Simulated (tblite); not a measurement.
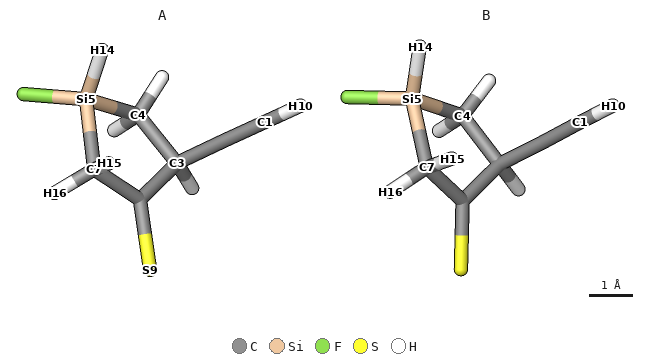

Two geometries of C6H7FSSi, drawn at one scale. One is the start of a relaxation, the other its converged end. Style: stick. Shown at a tilt.

Level of theory: tblite 0.8.0, GFN2-xTB geometry optimisation, gas phase. 

Which one is relaxed?

Structure B is the relaxed one. After 87 geometry steps the energy has fallen by 0.284 eV. The S atom moves most after the best rigid fit: 0.48 Å. Largest moves by element: S 0.48 Å, H 0.47 Å, C 0.26 Å, F 0.10 Å, Si 0.05 Å. Near-neighbour distances that change, for instance: C–S 1.686 → 1.619 Å, C–C 1.525 → 1.490 Å, C–Si 1.875 → 1.907 Å, H–Si 1.478 → 1.449 Å. Among the angles between lasting bonds that change: F–Si–H 113.3° → 105.7°, C–Si–H 113.8° → 119.0°, Si–C–H 111.8° → 116.5°.

Run time: the GFN2-xTB geometry optimisation behind this (16 atoms in its input) took 1.2 s of wall time on one thread of Arm Neoverse N1, with a peak memory of 0.18 GiB. The host was shared, so the time is rough.
